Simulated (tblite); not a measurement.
# Run report: C6H12Si (charge +1), frequency calculation

- system: C6H12Si, charge +1, multiplicity 2, SMILES C[C]=[C+][Si](C)(C)C
- method: GFN2-xTB harmonic vibrations, gas phase (tblite 0.8.0)

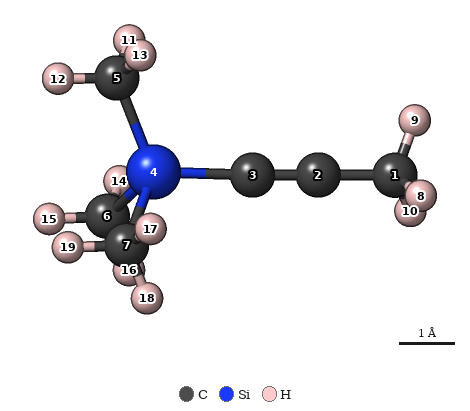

*The input geometry (ball-and-stick view, seen on its broad side; atoms are numbered from 1 in the order of the input).*

Bond lengths as drawn: C–C 1.22 to 1.42 Å, C–H 1.08 to 1.09 Å and C–Si 1.84 to 1.96 Å.

Results in brief

| quantity | value |
| --- | --- |
| outcome | converged |
| total energy | −548.0332 eV |
| zero-point energy | 95.7950 kcal/mol |
| hardware | 1 CPU thread, shared host |
| wall time | 1.6 s |
| peak memory | 0.42 GiB |

The input
```
{"job": {"kind": "ir", "xc": "GFN2-xTB", "basis": "xTB"}, "charge": 1, "multiplicity": 2}
C      3.699122    -0.001580    -0.124369
C      2.278382    -0.004118    -0.087424
C      1.060130    -0.006631    -0.047342
Si    -0.777260    -0.037820    -0.043405
C     -1.531061    -1.004509    -1.482988
C     -1.392370    -0.703611     1.688970
C     -1.415882     1.795306     0.132624
H      4.056134     0.959674    -0.502535
H      4.063328    -0.792924    -0.780277
H      4.105469    -0.138720     0.879306
H     -1.210035    -2.043877    -1.476934
H     -2.618703    -0.996050    -1.442234
H     -1.233821    -0.584001    -2.441145
H     -1.072488    -1.736797     1.752509
H     -2.473171    -0.644662     1.734640
H     -0.953535    -0.128526     2.494744
H     -1.110364     2.320158    -0.765410
H     -0.983248     2.275479     1.002340
H     -2.497008     1.797294     0.210752
```

The first line tells a small driver script what to run in tblite; the rest is the geometry in Å.

Launch command:
```bash
OMP_NUM_THREADS=1 python <driver script> task.json out
```

Output
```
mode    cm-1     km/mol
  1     -14.3      0.63
  2      57.5      0.52
  3      68.5      3.77
  4      73.7      2.14
  5      85.8      0.31
  6     108.6      0.30
  7     131.6      1.53
  8     143.8      8.80
  9     163.0      0.12
 10     179.2      3.15
 11     210.2     18.17
 12     334.5      1.55
 13     358.6      0.24
 14     501.9      5.05
 15     539.5     20.76
 16     615.3      3.14
 17     729.3     12.90
 18     743.5     25.09
 19     751.9     38.55
 20     773.5      0.84
 21     784.8     21.92
 22     788.0      4.58
 23     827.3     24.28
 24     935.8     57.75
 25     973.0     39.52
 26    1132.1     48.50
 27    1206.8    164.52
 28    1264.9     95.93
 29    1325.9    135.42
 30    1336.3     51.11
 31    1346.2     93.74
 32    1368.0     35.48
 33    1396.8      1.96
 34    1398.9     16.57
 35    1408.4      2.16
 36    1417.4     24.12
 37    1420.9     12.26
 38    1432.9      7.97
 39    2229.7    994.11
 40    2969.4     28.71
 41    2992.0     45.94
 42    3005.5     22.39
 43    3020.3      4.70
 44    3026.3      1.36
 45    3030.9      8.43
 46    3043.5      7.85
 47    3049.2     18.10
 48    3068.1      0.02
 49    3072.0      0.23
 50    3074.5      0.02
 51    3079.6      0.42
ZPE 400.807  H(298)-E 437.027  G(298)-E 299.186 kJ/mol  S 462.32 J/(mol K)
```

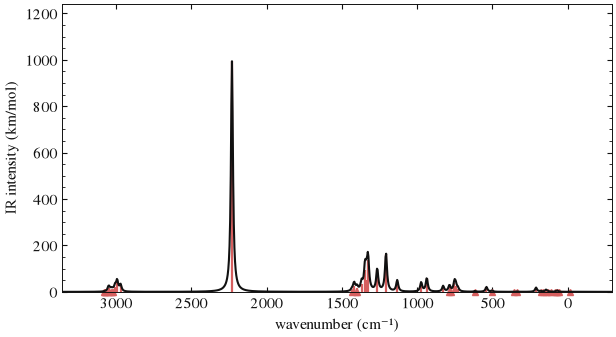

*Harmonic infrared spectrum, unscaled: sticks (degenerate modes added up, dark ones marked on the axis) with a Lorentzian envelope of 16 cm⁻¹ full width, scaled to the tallest stick; imaginary modes are drawn at negative wavenumbers.*

51 modes from 14i to 3080 cm⁻¹, 1 imaginary beyond 8i (14i cm⁻¹): not a clean minimum; so soft a mode can be a shallow saddle, an incomplete relaxation or noise of the force constants. The strongest line is at 2230 cm⁻¹ (994 km/mol).

Hardware: one thread of Intel Xeon Platinum 8259CL. The machine was shared with other jobs.
